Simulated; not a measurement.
# OH on Fe(110): change of the work function, part 3 of 7

How does OH on the top site change the work function of Fe(110) as the layer fills?

Plane-wave DFT, LDA, built-in PAW.

So far, work function, upper face (eV): step 2 (the clean slab) 5.03.

## 3. The covered slab, k-mesh 7×7×1, coverage 0.25 ML (continued)

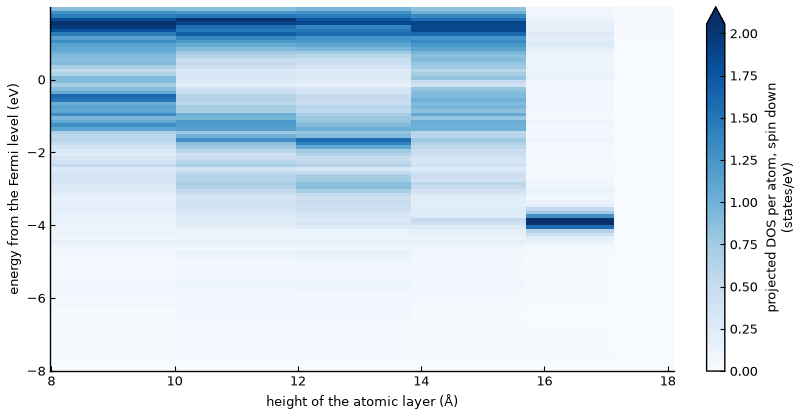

Projected DOS per atom, spin down over height of the atomic layer and energy from the Fermi level. Layers: Fe4 Fe4 Fe4 Fe4 O H from below.

Site moment by atom:

```
atom  site moment (μB)
 Fe1              2.56
 Fe2              2.17
 Fe3              2.05
 Fe4              2.09
 Fe5              2.57
 Fe6              2.19
 Fe7              2.04
 Fe8              2.47
 Fe9              2.57
Fe10              2.19
Fe11              2.04
Fe12              2.47
Fe13              2.56
Fe14              2.23
Fe15              2.05
Fe16              2.34
 O17              0.08
 H18              0.00
```

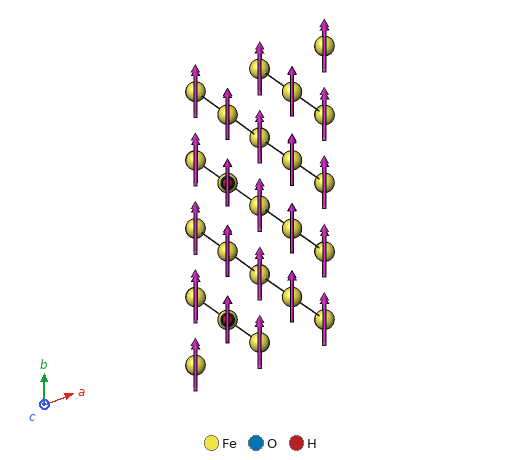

Site moment as arrows, the longest 2.57 μB. Up and down stand for the sign. Arrows give size and sign along the axis of quantisation, drawn up and down the page. Bonds to atoms that aren't drawn are left out. 1×2×1 cells are drawn. Some periodic images of atoms are drawn too.

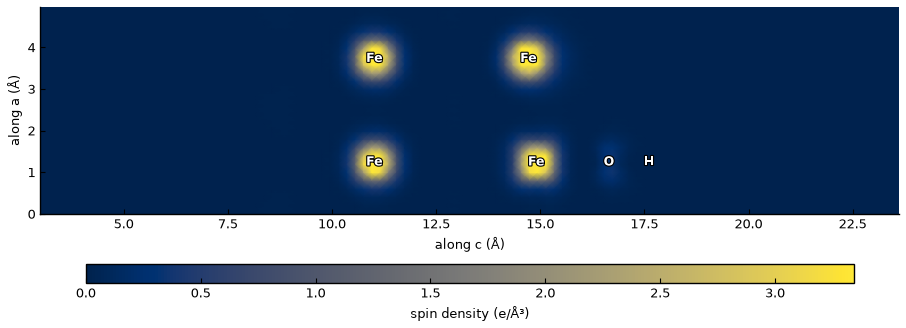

Spin density in the ca plane at fractional y = 0.250, with atoms of Fe and O and H within 0.2 Å of it. The far vacuum is left out of the map.

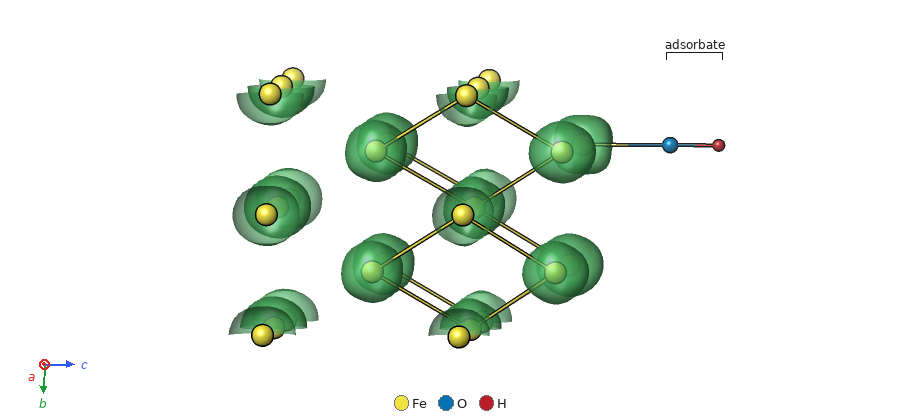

Surface of spin density = 0.59 e/Å³, which holds about 70 % of the integral of its size. Bonds to atoms that aren't drawn are left out.

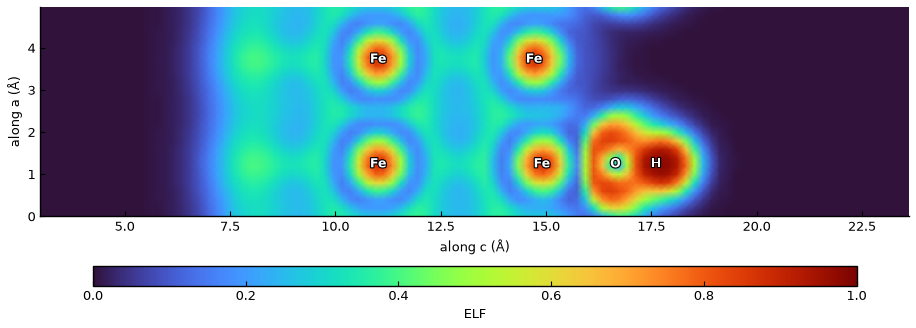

ELF in the ca plane at fractional y = 0.250, with atoms of Fe and O and H within 0.2 Å of it. It is the smooth field of the valence electrons, not physical close to the nuclei. The far vacuum is left out of the map.

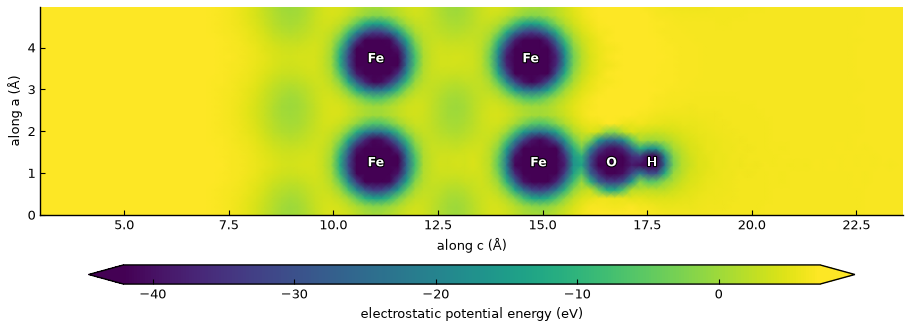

Electrostatic potential energy in the ca plane at fractional y = 0.250, with atoms of Fe and O and H within 0.2 Å of it. With pseudopotentials it is smooth inside the atoms' cores, unlike the true potential. The far vacuum is left out of the map.

The relaxation took 6 steps and lowered the energy by 0.46 eV; the largest force on the free atoms ends at 0.0070 eV/Å.

By hand: a sheet of dipoles makes a step −p/(ε₀A) in the electron's potential. With e/ε₀ = 180.95 V·Å, p = 0.2014 e·Å and A = 23.30 Å², that is −180.95 × (0.2014) / 23.30 = -1.564 eV, and the two vacuum levels of the run differ by -1.564 eV.

The covered face has 3.50 eV, -1.53 eV against the clean one; the bare back face has moved by -0.02 eV, a measure of how thin the slab is.

## 4. The covered slab, k-mesh 7×7×1, coverage 0.5 ML

System of this step: OH/Fe(110). The cell holds 20 atoms: 16 Fe, 2 O and 2 H. Its edges and angles: a = 4.971 Å, b = 4.971 Å, c = 26.695 Å, α = 90.0°, β = 90.0°, γ = 70.5°. Vacuum lies along c.

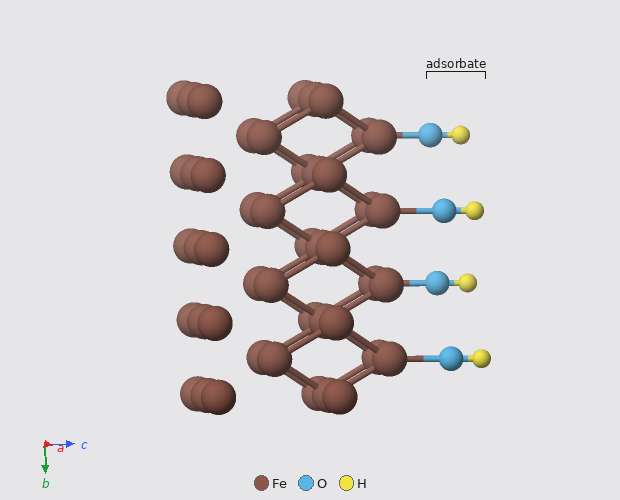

The cell of this step (iron brown, oxygen blue, hydrogen yellow). Bonds to atoms that aren't drawn are left out. 1×2×1 cells are drawn. Some periodic images of atoms are drawn too.

Another coverage, to see how the dipoles act on each other as their distance changes.

File input.yaml:

```yaml
crystal:
  lattice:
    - [4.058792924, -2.87, 0.0]
    - [4.058792924, 2.87, 0.0]
    - [0.0, 0.0, 26.69471244]
  atoms:
    - { symbol: Fe, position: [0.0, 0.0, 0.3371454186], spin: 2.56 }
    - { symbol: Fe, position: [0.25, 0.25, 0.4131678319], spin: 2.18 }
    - { symbol: Fe, position: [0.0, 0.0, 0.4835048668], spin: 2.03 }
    - { symbol: Fe, position: [0.25, 0.25, 0.5519711993], spin: 2.34 }
    - { symbol: Fe, position: [0.0, 0.5, 0.3371454186], spin: 2.56 }
    - { symbol: Fe, position: [0.25, 0.75, 0.4131678319], spin: 2.18 }
    - { symbol: Fe, position: [0.0, 0.5, 0.4835048668], spin: 2.03 }
    - { symbol: Fe, position: [0.25, 0.75, 0.5519711993], spin: 2.34 }
    - { symbol: Fe, position: [0.5, 0.0, 0.3371454186], spin: 2.56 }
    - { symbol: Fe, position: [0.75, 0.25, 0.4131678319], spin: 2.18 }
    - { symbol: Fe, position: [0.5, 0.0, 0.4835048668], spin: 2.03 }
    - { symbol: Fe, position: [0.75, 0.25, 0.5519711993], spin: 2.34 }
    - { symbol: Fe, position: [0.5, 0.5, 0.3371454186], spin: 2.56 }
    - { symbol: Fe, position: [0.75, 0.75, 0.4131678319], spin: 2.18 }
    - { symbol: Fe, position: [0.5, 0.5, 0.4835048668], spin: 2.03 }
    - { symbol: Fe, position: [0.75, 0.75, 0.5519711993], spin: 2.34 }
    - { symbol: O, position: [0.25, 0.25, 0.6261431914] }
    - { symbol: O, position: [0.75, 0.75, 0.6261431914] }
    - { symbol: H, position: [0.25, 0.25, 0.6628545814] }
    - { symbol: H, position: [0.75, 0.75, 0.6628545814] }
magnetization:
  spin_polarized: true
kpoints:
  mp_grid: { grid: [7, 7, 1] }
hamiltonian:
  xc: lda
scf:
  occupations: { method: fermi_dirac, width: 0.1 }
  convergence: { dr2_threshold: 1.0e-08 }
efield:
  axis: 3
  dipole_correction: true
  ramp_position: 0.97
  ramp_width: 0.06
relax:
  f_tol: 0.02
  max_steps: 60
  constraints: [{ sites: [0, 1, 4, 5, 8, 9, 12, 13] }]
output:
  bader: true
  dos: { projected: true, e_range: [-8, 4] }
  write_potential: true
  write_density: true
  volumetric_format: npy
```

Started as:

```bash
$ dft run input.yaml --threads 4 --pin off --max-ram 12288MiB --backend cpu --events-out ev --progress --plain --runs-dir out
```

Numbers of over 12 decimals in the logs are rounded to 6 here.

What it wrote:

```text
[...]
Crystal: 20 atoms, lattice volume = 621.919 Å³
Basis set: ecut = 420 eV, 12193 PW (Γ)
Bands: 184, of which v1, the nominal top of the filled ones, is band 135 counted from 1 (134 counted from 0)
Symmetry: 8 space group operations
k-points: 16 of 49
[...]
Starting moments: Σ|m| = 36.44 μB on 16 of 20 sites
[...]
SCF iter   1: F=—  HF=-71852.560836 eV  |F-HF|=—  |Δ(HF+E_count)|=         —  Δρ=4.97e-2 (↑3.36e-2 ↓4.97e-2)  dr2=5.03e1  dr2_m=1.72e0  M=35.392 μB ∫|m|=35.549 μB  β_m=1.00  ethr=3.10e-3  p=-0.000 e·Å  D=-1.71e-7 V/Å  ΔV_dip=0.00 eV  dr2_dipole=3.69e0  V_vac-E_F(+/−)=7.99/7.99 eV  ⟨swp⟩=9.8  Hψ=30834  notcnv=0  defer=260
[...]
SCF iter  21: F=-71849.828285 eV  HF=-71849.828285 eV  |F-HF|=1.46e-11  |Δ(HF+E_count)|=  1.31e-10  Δρ=4.18e-8 (↑4.18e-8 ↓3.59e-8)  dr2=3.13e-11  dr2_m=1.65e-12  M=38.391 μB ∫|m|=39.136 μB  ethr=1.00e-12  p=0.163 e·Å  D=4.75e-2 V/Å  ΔV_dip=-1.27 eV  dr2_dipole=2.13e-12  V_vac-E_F(+/−)=3.79/5.06 eV  ⟨swp⟩=5.0  Hψ=25447  notcnv=0
SCF 1 converged in 21 iterations: F = -71849.828285 eV  dr2 = 3.13e-11
[...]
relax step   1: F+E_penalty+E_count = -71849.82828479 eV  Δ(F+E_penalty+E_count) = +0.000e0 eV  max|allowed force component| = 3.085e0 eV/Å  Δτ_max = 0.0000 Å  (21 SCF iters, accepted)
[...]
SCF iter  15: F=-71850.554332 eV  HF=-71850.554332 eV  |F-HF|=1.24e-9  |Δ(HF+E_count)|=  9.02e-10  Δρ=1.74e-7 (↑1.28e-7 ↓1.74e-7)  dr2=1.14e-9  dr2_m=4.26e-11  M=38.307 μB ∫|m|=39.054 μB  ethr=1.00e-12  p=0.248 e·Å  D=7.22e-2 V/Å  ΔV_dip=-1.93 eV  dr2_dipole=1.88e-10  V_vac-E_F(+/−)=3.13/5.06 eV  ⟨swp⟩=11.9  Hψ=37593  notcnv=0
SCF 2 converged in 15 iterations: F = -71850.554332 eV  dr2 = 1.14e-9
relax step   2: F+E_penalty+E_count = -71850.55433234 eV  Δ(F+E_penalty+E_count) = -7.260e-1 eV  max|allowed force component| = 1.986e0 eV/Å  Δτ_max = 0.1491 Å  (15 SCF iters, accepted)
[...]
SCF iter  14: F=-71850.694476 eV  HF=-71850.694476 eV  |F-HF|=3.33e-9  |Δ(HF+E_count)|=   2.84e-9  Δρ=4.52e-7 (↑4.52e-7 ↓4.25e-7)  dr2=3.35e-9  dr2_m=3.29e-10  M=38.185 μB ∫|m|=38.940 μB  ethr=1.95e-12  p=0.334 e·Å  D=9.70e-2 V/Å  ΔV_dip=-2.59 eV  dr2_dipole=1.71e-10  V_vac-E_F(+/−)=2.47/5.06 eV  ⟨swp⟩=12.2  Hψ=40978  notcnv=0
SCF 3 converged in 14 iterations: F = -71850.694476 eV  dr2 = 3.35e-9
relax step   3: F+E_penalty+E_count = -71850.69447647 eV  Δ(F+E_penalty+E_count) = -1.401e-1 eV  max|allowed force component| = 1.133e0 eV/Å  Δτ_max = 0.1199 Å  (14 SCF iters, accepted)
[...]
relax step   4: F+E_penalty+E_count = -71850.74515292 eV  Δ(F+E_penalty+E_count) = -5.068e-2 eV  max|allowed force component| = 1.208e0 eV/Å  Δτ_max = 0.1154 Å  (13 SCF iters, accepted)
[...]
relax step   5: F+E_penalty+E_count = -71850.77861584 eV  Δ(F+E_penalty+E_count) = -3.346e-2 eV  max|allowed force component| = 9.885e-2 eV/Å  Δτ_max = 0.0373 Å  (13 SCF iters, accepted)
SCF iter   1: F=—  HF=-71850.778628 eV  |F-HF|=—  |Δ(HF+E_count)|=         —  Δρ=8.22e-4 (↑7.19e-4 ↓8.22e-4)  dr2=3.12e-3  dr2_m=2.12e-3  M=38.267 μB ∫|m|=39.024 μB  β_m=1.00  ethr=1.92e-5  p=0.297 e·Å  D=8.64e-2 V/Å  ΔV_dip=-2.31 eV  dr2_dipole=5.77e-4  V_vac-E_F(+/−)=2.76/5.07 eV  ⟨swp⟩=2.5  Hψ=11607  notcnv=0  defer=517
[...]
SCF iter  12: F=-71850.779096 eV  HF=-71850.779096 eV  |F-HF|=1.89e-10  |Δ(HF+E_count)|=   1.50e-9  Δρ=1.87e-7 (↑1.87e-7 ↓9.39e-8)  dr2=3.97e-10  dr2_m=2.77e-11  M=38.272 μB ∫|m|=39.030 μB  ethr=2.21e-12  p=0.297 e·Å  D=8.63e-2 V/Å  ΔV_dip=-2.30 eV  dr2_dipole=4.88e-12  V_vac-E_F(+/−)=2.76/5.06 eV  ⟨swp⟩=10.2  Hψ=36709  notcnv=0
SCF 6 converged in 12 iterations: F = -71850.779096 eV  dr2 = 3.97e-10
relax step   6: F+E_penalty+E_count = -71850.77909562 eV  Δ(F+E_penalty+E_count) = -4.798e-4 eV  max|allowed force component| = 1.671e-2 eV/Å  Δτ_max = 0.0133 Å  (12 SCF iters, accepted)
[...]
SCF converged after 12 iterations
Magnetization: 38.2724 μB (154.1362 up, 115.8638 down)
Absolute magnetization: 39.0306 μB (∫|ρ↑−ρ↓|, with the PAW one-centre terms)
[...]
Per-site moments (μB) at R_I (Å): [(2.547227, 1.025266), (2.242845, 0.976138), (2.041166, 0.956144), (2.084395, 0.716022), (2.573158, 1.025266), (2.171386, 0.972564), (2.045061, 0.976138), (2.600780, 0.956144), (2.573158, 1.025266), (2.171386, 0.972564), (2.045061, 0.976138), (2.600780, 0.956144), (2.547227, 1.025266), (2.242845, 0.976138), (2.041166, 0.956144), (2.084395, 0.716022), (0.076088, 0.397402), (0.076088, 0.397402), (0.00275374, 0.397402), (0.00275374, 0.397402)]
Free energy (F): -71850.779096 eV
[...]
Internal energy: -71850.126002 eV  (E = F + TS)
E sigma→0 (E₀):  -71850.452549 eV
Entropy (-TS):   -0.653094 eV (-32.655 meV/atom)
Fermi energy:    2.960193 eV
Dipole field:    D = 0.086329 V/Å  (p = 0.296708 e·Å, saw-weighted, corrected)
Work function:   Φ+ = 2.7597 eV   Φ− = 5.0643 eV
[...]
--- Forces (eV/Å), atoms counted from 1 ---
  atom   1  Fe     0.00000000     0.00000000     0.96015986
  atom   2  Fe     0.00000000     0.00000000    -0.75304423
  atom   3  Fe    -0.00000000     0.00000000     0.01191677
  atom   4  Fe    -0.00000000     0.00000000    -0.01360759
  atom   5  Fe     0.00000000     0.00000000     0.84875923
  atom   6  Fe    -0.00000000    -0.00000000    -1.03967315
  atom   7  Fe     0.00000000     0.00000000    -0.01670995
  atom   8  Fe     0.00000000    -0.00000000     0.00088176
  atom   9  Fe     0.00000000     0.00000000     0.84875923
  atom  10  Fe    -0.00000000     0.00000000    -1.03967315
  atom  11  Fe     0.00000000    -0.00000000    -0.01670995
  atom  12  Fe     0.00000000     0.00000000     0.00088176
  atom  13  Fe     0.00000000     0.00000000     0.96015986
  atom  14  Fe     0.00000000     0.00000000    -0.75304423
  atom  15  Fe    -0.00000000     0.00000000     0.01191677
  atom  16  Fe    -0.00000000     0.00000000    -0.01360759
  atom  17  O     -0.00000000    -0.00000000    -0.00167353
  atom  18  O     -0.00000000    -0.00000000    -0.00167353
  atom  19  H      0.00000000    -0.00000000     0.00237692
  atom  20  H      0.00000000    -0.00000000     0.00237692
  max |Σ_I F_I| component: 1.23e-3 eV/Å
--- Band table (eV; the first three rows and the last of 32) ---
  k-point 0 ↑: bands = [... 131 lower, 1.9428, 1.9535, 1.9810, 2.0068, 2.0092, 2.0328, 2.0448, 2.0583, ... 45 higher]
  k-point 1 ↑: bands = [... 131 lower, 1.9066, 1.9456, 1.9591, 1.9991, 2.0340, 2.0516, 2.0668, 2.0877, ... 45 higher]
  k-point 2 ↑: bands = [... 131 lower, 1.8707, 1.9128, 1.9284, 1.9823, 2.0016, 2.0557, 2.0569, 2.0648, ... 45 higher]
  k-point 15 ↓: bands = [... 131 lower, 3.9056, 3.9144, 3.9629, 3.9672, 4.0579, 4.0763, 4.2257, 4.2851, ... 45 higher]
--- Relaxed structure (6 steps of the walk, 6 accepted, 0 SCFs on fresh bases) ---
  F+E_penalty+E_count = -71850.77909562 eV   max|allowed force component| = 1.671e-2 eV/Å
  atoms:
    - { symbol: Fe, position: [0.0, 0.0, 0.337145] }
    - { symbol: Fe, position: [0.25, 0.25, 0.4131678319] }
    - { symbol: Fe, position: [0, 0, 0.483247] }
    - { symbol: Fe, position: [0.25, 0.25, 0.555419] }
    - { symbol: Fe, position: [0.0, 0.5, 0.337145] }
    - { symbol: Fe, position: [0.250000, 0.75, 0.4131678319] }
    - { symbol: Fe, position: [0.0, 0.5, 0.483655] }
    - { symbol: Fe, position: [0.250000, 0.75, 0.551437] }
    - { symbol: Fe, position: [0.5, 0.0, 0.337145] }
    - { symbol: Fe, position: [0.75, 0.250000, 0.4131678319] }
    - { symbol: Fe, position: [0.5, 0.0, 0.483655] }
    - { symbol: Fe, position: [0.75, 0.250000, 0.551437] }
    - { symbol: Fe, position: [0.5, 0.5, 0.337145] }
    - { symbol: Fe, position: [0.75, 0.75, 0.4131678319] }
    - { symbol: Fe, position: [0.5, 0.5, 0.483247] }
    - { symbol: Fe, position: [0.75, 0.75, 0.555419] }
    - { symbol: O, position: [0.25, 0.25, 0.620443] }
    - { symbol: O, position: [0.75, 0.75, 0.620443] }
    - { symbol: H, position: [0.25, 0.25, 0.656533] }
    - { symbol: H, position: [0.75, 0.75, 0.656533] }
--- Bader charges: 20 sites ---
  site symbol  charge [e]  shift [e]    m [muB]
     0     Fe     -0.0158     0.0001     2.6087
     1     Fe      0.0196     0.0001     2.2458
     2     Fe      0.0066     0.0001     2.0485
     3     Fe      0.3350     0.0032     2.4009
     4     Fe     -0.0147     0.0001     2.6373
     5     Fe      0.0128     0.0001     2.1739
     6     Fe     -0.0037     0.0001     2.0494
     7     Fe      0.1996     0.0002     2.7215
     8     Fe     -0.0147     0.0001     2.6373
     9     Fe      0.0128     0.0001     2.1739
    10     Fe     -0.0037     0.0001     2.0494
    11     Fe      0.1996     0.0002     2.7215
    12     Fe     -0.0158     0.0001     2.6087
    13     Fe      0.0196     0.0001     2.2458
    14     Fe      0.0066     0.0001     2.0485
    15     Fe      0.3351     0.0032     2.4009
    16      O     -1.1328     0.0003     0.2396
    17      O     -1.1328     0.0003     0.2396
    18      H      0.5932     0.0027     0.0106
    19      H      0.5932     0.0027     0.0106
  estimated error of the sums over rays = 6.8e-4 e
```

It took 27 min on 4 threads of Arm Neoverse V1, shared host; peak memory 4.5 GiB; 1.7 h of CPU time.

Step by step:

```csv
step,energy less that of the first step (eV),largest force component (eV/Å)
1,0.0000,3.0847
2,-0.7260,1.9863
3,-0.8662,1.1327
4,-0.9169,1.2077
5,-0.9503,0.0988
6,-0.9508,0.0167
```

The run keeps the 8 symmetry operations that it works with, so distortions that break them were not tested.

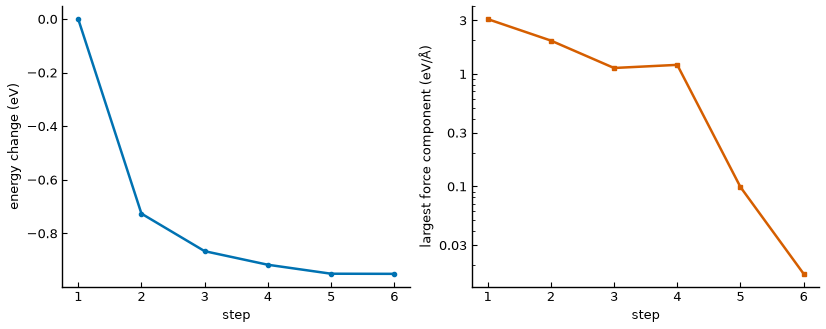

Energy and largest force along the relaxation.

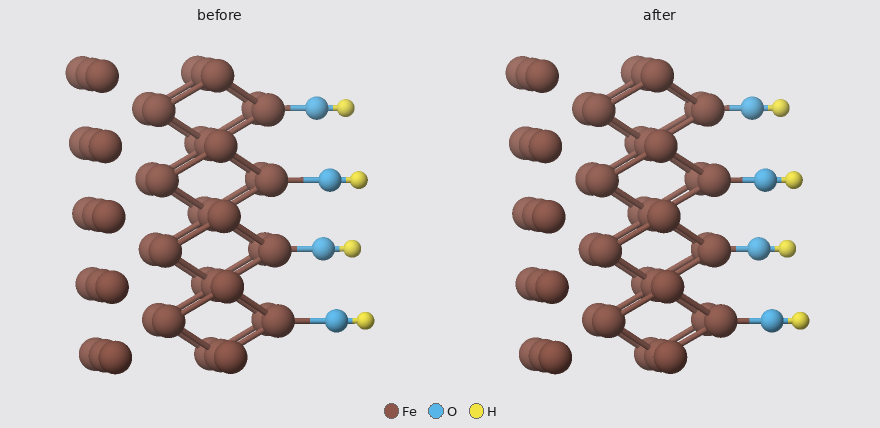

The structure before and after the relaxation, drawn at the same scale. Bonds to atoms that aren't drawn are left out.

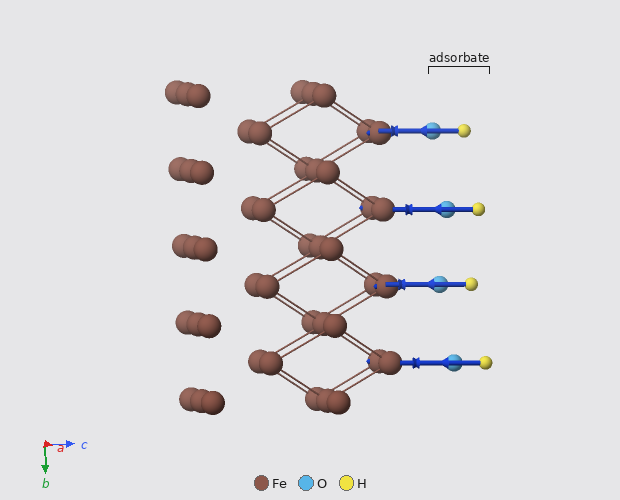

Displacements in the relaxation, exaggerated; the longest in the cell stands for 0.17 Å. Bonds to atoms that aren't drawn are left out. 1×2×1 cells are drawn. Some periodic images of atoms are drawn too.

The atoms that moved most (Å):

```
atom     dx     dy      dz  length
 H19  0.000  0.000  -0.169   0.169
 H20  0.000  0.000  -0.169   0.169
 O17  0.000  0.000  -0.152   0.152
 O18  0.000  0.000  -0.152   0.152
 Fe4  0.000  0.000   0.092   0.092
Fe16  0.000  0.000   0.092   0.092
Fe12  0.000  0.000  -0.014   0.014
 Fe8  0.000  0.000  -0.014   0.014
```

The relaxed structure:

```
Fe O H
1.0
     4.05879   -2.87000    0.00000
     4.05879    2.87000    0.00000
     0.00000    0.00000   26.69471
Fe O H
16 2 2
Direct
  0.00000 0.00000 0.33715
  0.25000 0.25000 0.41317
  0.00000 0.00000 0.48325
  0.25000 0.25000 0.55542
  0.00000 0.50000 0.33715
  0.25000 0.75000 0.41317
  0.00000 0.50000 0.48366
  0.25000 0.75000 0.55144
  0.50000 0.00000 0.33715
  0.75000 0.25000 0.41317
  0.50000 0.00000 0.48366
  0.75000 0.25000 0.55144
  0.50000 0.50000 0.33715
  0.75000 0.75000 0.41317
  0.50000 0.50000 0.48325
  0.75000 0.75000 0.55542
  0.25000 0.25000 0.62044
  0.75000 0.75000 0.62044
  0.25000 0.25000 0.65653
  0.75000 0.75000 0.65653
```

Numbers from this step:

| Item | Value |
| --- | --- |
| energy at zero smearing | -71850.4525 eV |
| total moment | 38.27 μB |
| work function, upper face | 2.760 eV |
| work function, lower face | 5.064 eV |
| dipole along the normal | 0.2967 e·Å |
| step between the vacuum levels | -2.305 eV |

(Continued in part 4 of 7.)

[Logs are printed without paths, hosts, clocks, repeated set-up lines and the standing remarks that a program may print on its own settings, such as how far it seeks lower states.]

[Hosts, paths, dates, database ids (printed as entryN), source tags and the programs' standing remarks are cut or masked in the printed files.]

[Maps of the electrostatic potential energy from the program leave out the sawtooth potential of an applied field or a dipole correction, so their vacuum need not be flat; planar profiles and work functions include it.]
